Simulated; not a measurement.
# Layer-resolved density of states of Ni(110)-(1x2) missing row

The density of states of Ni(110)-(1x2) missing row, projected onto the atoms of each layer (PBE-D3(BJ), 10 × 24 k-points in the plane). Symbols along the top name the layers, the dashed line is the Fermi level. The brightest or darkest 1 % of values share one colour.

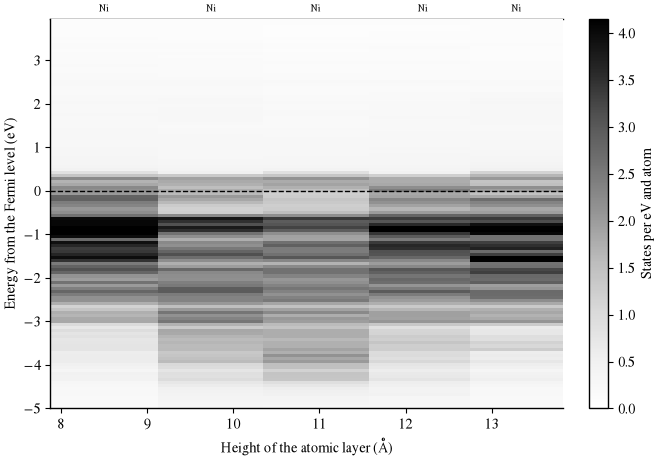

Within 1 eV of the Fermi level the lowest layer holds 2.11 states per eV and atom, the topmost 1.95 and the middle one 1.49. Rows are missing on the upper face alone.

Values given without a source come from calculations.

Run time: 7.7 min on 4 threads of Arm Neoverse V2, shared host (SCF and DOS, PBE-D3(BJ), spin-polarised, Ni, 9 atoms, k-mesh 10×24×1, cutoff 420 eV).
